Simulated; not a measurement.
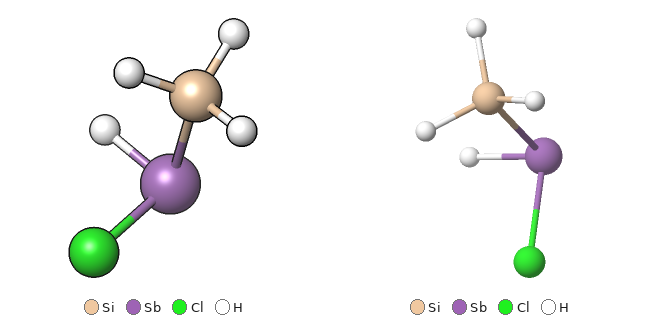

Two views of one molecule.

The computed structure is the end point of a PBE0-D4/def2-TZVP optimisation.

**What is the molecular formula?**

ClH₄SbSi, 7 atoms: 1 chlorine, 4 hydrogen, 1 antimony and 1 silicon.

**Give a SMILES string for it.**

[SiH3][SbH][Cl]

**Count the bonded pairs by element.**

3 Si–H, 1 Sb–Si, 1 Cl–Sb, 1 Sb–H.

**How many sets of symmetry-equivalent atoms are there?**

7: 1 Si, 1 Sb, 1 Cl, 1 H, 1 H, 1 H, 1 H.

**Which point group does it belong to?**

C1.

The parts below concern this one geometry. Atoms keep their numbers from picture to picture.

### Geometry

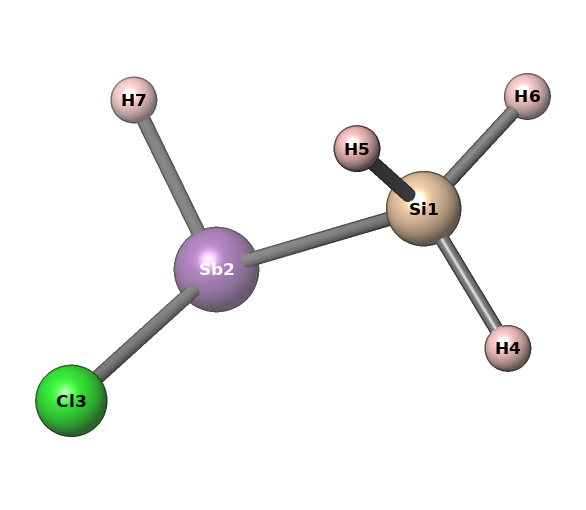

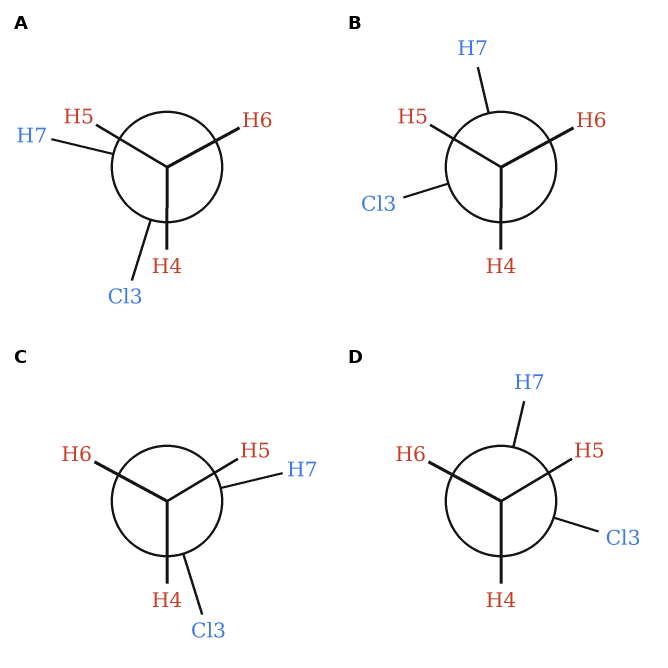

Distant atoms are faded towards the background colour. Bonds that would overlap in a projection are set slightly apart.

**Which Newman projection shows the view along Si1–Sb2, with Si1 in front?**

B. The torsion angle H4–Si1–Sb2–Cl3 is 73°, synclinal (gauche).

### Dipole moment

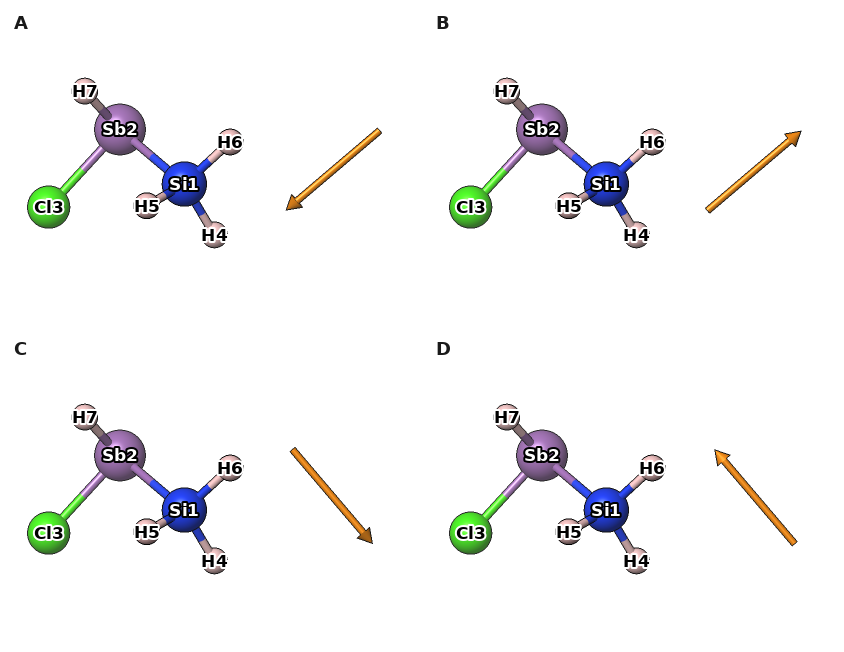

The same molecule four times, each with an arrow. Level of theory: RKS PBE0-D4/def2-TZVP, core potentials on Sb.

**Which arrow points along the dipole moment, from the negative to the positive end?**

B. The dipole moment is 2.36 D; it points from the side of Cl3 to the side of H6 (the outermost atoms at the two ends).

### Charges

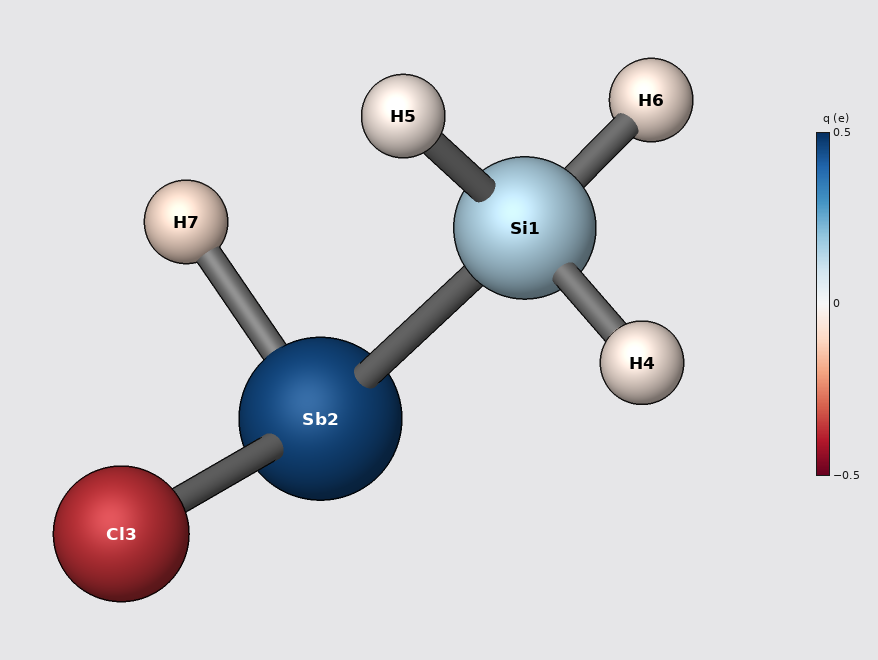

Atoms are coloured by their Mulliken charges. Properties computed with RKS r2SCAN-D4/def2-TZVPP, core potentials on Sb.

**Which atom carries the highest charge (most positive or least negative)?**

Sb2 (0.46 e).

**And the lowest?**

Cl3 (−0.37 e).

List the Mulliken charges.

```json
{"atom": "Si1", "value (e)": "0.15"}
{"atom": "Sb2", "value (e)": "0.46"}
{"atom": "Cl3", "value (e)": "−0.37"}
{"atom": "H4", "value (e)": "−0.05"}
{"atom": "H5", "value (e)": "−0.04"}
{"atom": "H6", "value (e)": "−0.06"}
{"atom": "H7", "value (e)": "−0.08"}
```

### Vibrations

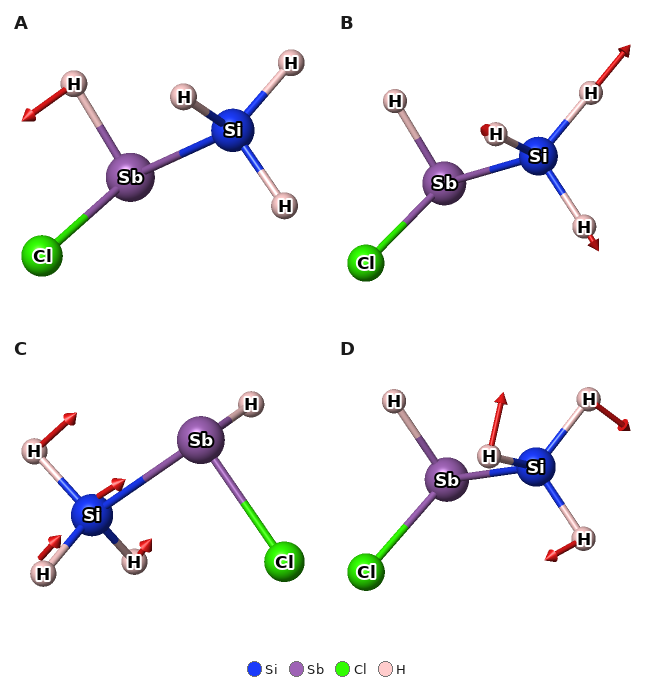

4 normal modes of one molecule or complex, as arrows. Harmonic vibrations computed with RKS PBE0-D4/def2-TZVP, core potentials on Sb at a stationary point of the same level.

**Match the panels to the wavenumbers 108 cm⁻¹, 303 cm⁻¹, 622 cm⁻¹, 2212 cm⁻¹.**

A: 622 cm⁻¹, Cl–Sb–H bending
B: 2212 cm⁻¹, Si–H stretching
C: 303 cm⁻¹
D: 108 cm⁻¹, a torsion or out-of-plane motion in which bond lengths and bond angles hardly change

Mulliken values depend strongly on the basis set and can even reverse the polarity of a bond.

Wall-clock times with 7 atoms in the input: r2SCAN-D4/def2-TZVPP single point, 1.4 s; PBE0-D4/def2-TZVP relaxation, 8 s; PBE0-D4/def2-TZVP vibrational analysis, 32 s. They ran on 4 threads of AMD EPYC 9R45. Launch command: `dft run in.yaml --threads 4 --pin off --events-out ev --progress --plain --max-ram 10444MiB`. Each time covers all that its run computed. The hosts were shared, so the times are rough. The program was a development build.
